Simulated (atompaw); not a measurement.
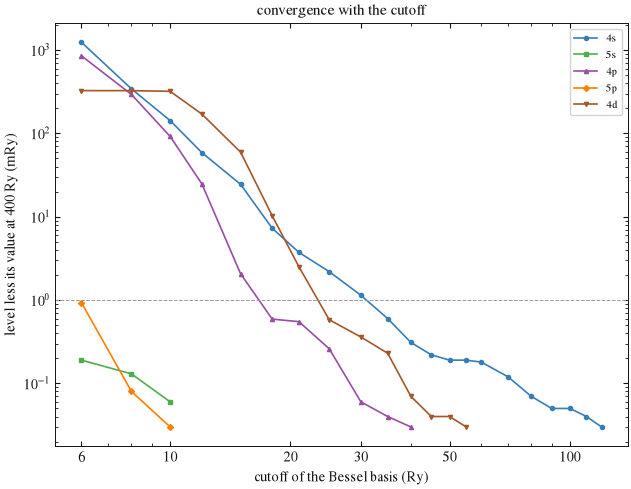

Fig. 1: The pseudo-atom Hamiltonian at the reference potential is diagonalised in spherical Bessel functions (20 bohr box) up to the cutoff. Curves: distance of each valence level from its value at 400 Ry.

- Hardest occupied shell: 4s: its level needs 35 Ry to come within 1 mRy, against 25 Ry for 4d.
- Cutoffs from which each level stays within 1 mRy: 4s: 35 Ry; 5s: 6 Ry or less; 4p: 18 Ry; 5p: 6 Ry or less; 4d: 25 Ry.
- Cutoffs for 10 and 1 mRy in the occupation-weighted sum of levels: 25 Ry and 45 Ry, on the ladder of cutoffs that was run.

**Pseudopotential generation, with input and output: Mo**

- system: molybdenum (Mo, Z = 42), core [Ar] 3d10, reference valence 4s2 4p6 4d5 5s1 5p0, valence charge 14.
- method: PAW (atompaw) potential, PBE, scalar-relativistic, made with atompaw 4.2.0.5

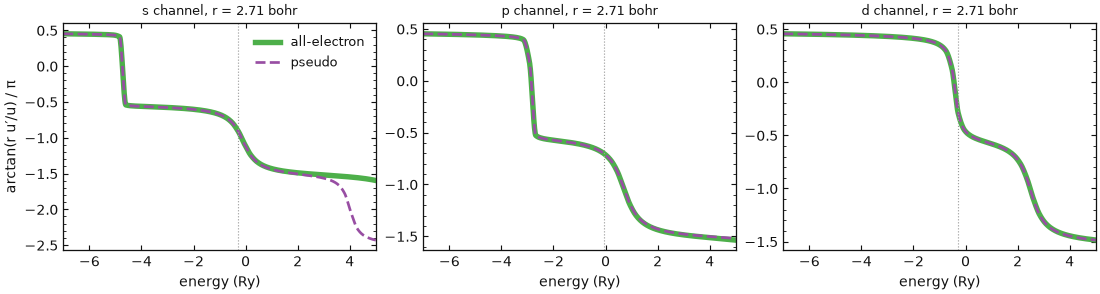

Fig. 2: Unwrapped phase arctan(r u′/u) in units of π against energy, all-electron (solid) and pseudo (dashed); the pseudo phase is matched to the all-electron one at the reference energy. Here u = r R(r). A near-vertical step is a level narrower than the spacing of the points behind the curves. The dotted line marks the reference energy of the channel.

- Ghost states: Going away from the reference energies, the phases part by more than π/2 in: s at about 4.1 Ry (above its reference energy, pseudo phase lower). Such a step is either a state that only one of the two atoms has or an ordinary level shifted in energy. The separate test gives: no ghost state below the valence levels in the s, p, d, f channels.
- First channel to depart above its reference energy: the s channel: its phase error passes 0.05 rad 2.3 Ry above its reference energy, against 5.0 Ry for p.
- Range over which the phases agree within 0.05 rad: s: up to about 2.0 Ry; p: up to about 4.9 Ry; d: over the whole range drawn.

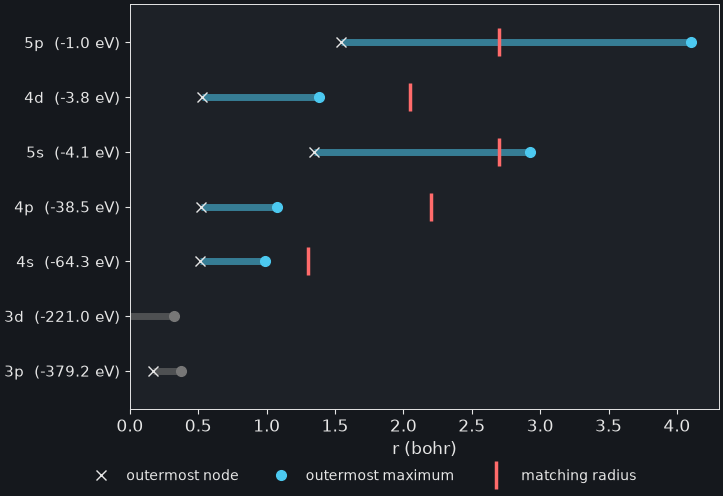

Fig. 3: Outer shells of the all-electron reference atom: each bar runs from the outermost node (or the nucleus) to the outermost maximum of u(r); the tick is the radius chosen for the pseudo-wave. Shells without a tick have no pseudo-wave of their own. Levels, nodes and maxima are from ld1.x, scalar-relativistic.

- Radii against the shells: 4s: 1.30 bohr, outside the maximum; 4p: 2.20 bohr, outside the maximum; 5s: 2.70 bohr, between node and maximum; 4d: 2.05 bohr, outside the maximum; 5p: 2.70 bohr, between node and maximum.

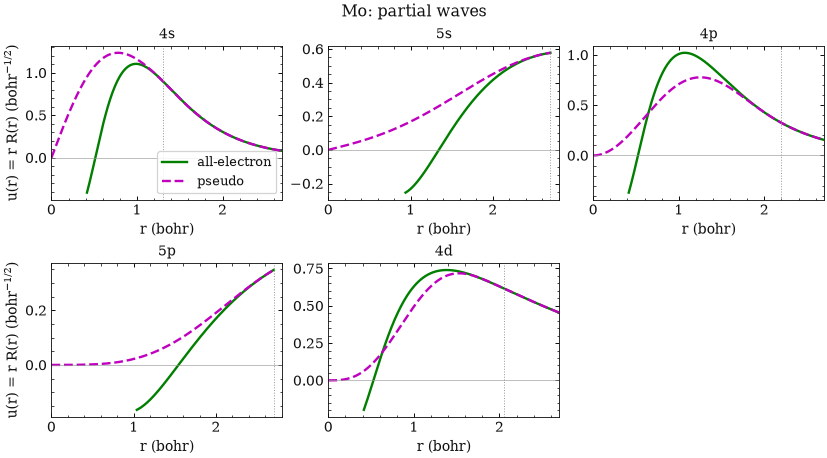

Fig. 4: All-electron valence functions (solid) with their pseudo partners (dashed). Dotted lines mark the matching radii. The innermost oscillations of some all-electron curves aren't drawn. Pseudo-waves: 4s has no node; 5s has no node; 4p has no node; 5p has no node; 4d has no node. 5s and 5p have no node although a lower shell of the same l is in the valence; a PAW or ultrasoft set allows that, since orthogonality runs through the overlap operator.

These pictures come from the run below.

## Input
```
Mo 42
GGA-PBE scalarrelativistic loggrid 1500 logderivrange -7 5 301
5 5 4 0 0 0
5 0 1
5 1 0
4 2 5
0 0 0
c
c
c
v
v
c
c
v
v
c
v
2
2.70 2.65 2.50 1.75
n
n
y
1.5
n
custom rrkj vanderbiltortho besselshape
3 0.5 ultrasoft
1.30
2.70
2.20
2.70
2.05
2.70
```

The lines that ask for output files, and the closing END, are left off the end of the input.

Launched with:
```bash
atompaw < Mo.input > Mo.log
```

## Output
```
 Completed calculations for Mo (AE)

 Exchange-correlation type: GGA, Perdew-Burke-Ernzerhof

 Radial integration grid is logarithmic
 r0 =   2.0453037E-04 h =   8.5902757E-03   n =      1500 rmax =   8.0000000E+01

 Scalar relativistic calculation

 AEatom converged in  34 iterations
   nz     =  42.00
   delta  =       1.449214460970E-16

 All Electron Orbital energies:
  n  l      occupancy      energy
  1  0      2.0000000E+00 -1.4569408E+03
  2  0      2.0000000E+00 -2.0576913E+02
  3  0      2.0000000E+00 -3.5024544E+01
  4  0      2.0000000E+00 -4.7294282E+00
  5  0      1.0000000E+00 -3.0036369E-01
  2  1      6.0000000E+00 -1.8395012E+02
  3  1      6.0000000E+00 -2.7873950E+01
  4  1      6.0000000E+00 -2.8286402E+00
  5  1      0.0000000E+00 -7.6682880E-02
  3  2      1.0000000E+01 -1.6241659E+01
  4  2      5.0000000E+00 -2.7584139E-01

 Total energy
   Total                    :    -8097.23876949953956

 ---
 Completed calculations for Mo (SC)

 Exchange-correlation type: GGA, Perdew-Burke-Ernzerhof

 Radial integration grid is logarithmic
 r0 =   2.0453037E-04 h =   8.5902757E-03   n =      1500 rmax =   8.0000000E+01

 Scalar relativistic calculation

 SCatom converged in   1 iterations
   nz     =  42.00
   delta  =       9.813719323094E-17

 Valence Electron Orbital energies:
  n  l      occupancy      energy
   4  0      2.0000000E+00 -4.7294282E+00
   5  0      1.0000000E+00 -3.0036369E-01
   4  1      6.0000000E+00 -2.8286402E+00
   5  1      0.0000000E+00 -7.6682880E-02
   4  2      5.0000000E+00 -2.7584139E-01

 Total energy
   Total                    :    -8097.23876949882469
   Valence                  :     -363.10916731268321

 PAW parameters:
       lmax =            2
         rc =    2.7111831677728420
        irc =         1106
   rc_shape =    2.6649979122347718
    rc_vloc =    2.5094574837779620
    rc_core =    1.7644356134583645
   Vloc: Non norm-conserving form with l= 3;e=   5.0000E-01
   Projector type: RRKJ pseudization + Vanderbilt ortho.
   Bessel compensation charge shape zeroed at   2.6650E+00

 Number of basis functions     6
 No.   n  nodes  l      Energy         Cp coeff         Occ
  1    4    3    0   -0.4729428E+01 -0.1081420E+01  0.2000000E+01
  2    5    4    0   -0.3003637E+00  0.3009212E+01  0.1000000E+01
  3    4    2    1   -0.2828640E+01 -0.1858006E+01  0.6000000E+01
  4    5    3    1   -0.7668288E-01  0.2634380E+02  0.0000000E+00
  5    4    1    2   -0.2758414E+00 -0.5362099E+00  0.5000000E+01
  6  999    2    2    0.1500000E+01  0.2130383E+01  0.0000000E+00

 Eigenvalues of overlap operator (in the basis of projectors):
    1        2.58367939E-01
    2        1.00109258E+00
    3        1.14102723E+00
    4        3.24842562E+01
    5        1.98802481E+02
    6        2.03117324E+02

 Orbital leakage outside PAW augmentation regions
   orb  is_core?  %out_of_sphere
   1 0    T           0.00
   2 0    T           0.00
   3 0    T           0.00
   4 0    F           0.15
   5 0    F          72.88
   2 1    T           0.00
   3 1    T           0.00
   4 1    F           0.74
   5 1    F          92.50
   3 2    T           0.00
   4 2    F          19.44

 Summary of PAW energies
   Total valence energy     :   -363.10424141430724
   Smooth energy            :     13.50332304043718
   One center               :   -376.60756445474442
   Smooth kinetic           :     32.35244443238883
   Vloc energy              :     -9.36388137407218
   Smooth exch-corr         :    -12.79433718481298
   One-center xc            :   -234.12121638840813
```

## Results in brief

- outcome: generated
- cutoffs needed: 25 Ry and 45 Ry (the cutoffs, on a coarse ladder, from which the occupation-weighted sum of valence levels, in a spherical-Bessel basis at the reference potential, stays within 10 and 1 mRy of its value at 400 Ry); ghost states and empty shells don't enter this sum
- ghost test: no ghost state below the valence levels in the s, p, d, f channels (spherical-Bessel basis up to 400 Ry, 20 bohr box)
- lowest eigenvalue of the overlap operator S in a Bessel basis (separate test): 0.39 (s channel)
- overlap eigenvalues printed by atompaw (projector basis): 0.258, 1, 1.14, 32.5, 199, 203
- share of each valence orbital outside the PAW sphere: 4s 0 %, 5s 73 %, 4p 1 %, 5p 92 %, 4d 19 %
- range over which the phases arctan(r u′/u) at the test radius agree within 0.05 rad (a looser test near the poles than one of phase shifts): s: up to about 2.0 Ry; p: up to about 4.9 Ry; d: over the whole range computed
- valence energy, all-electron and PAW: −363.1092 and −363.1042 Ry
- hardware: 1 CPU thread, shared host
- wall time: 7 s

## Remarks

The scattering phases part by more than π/2 and stay apart in s from about 4.1 Ry: a level there is either far displaced or one that only the pseudo-atom has.
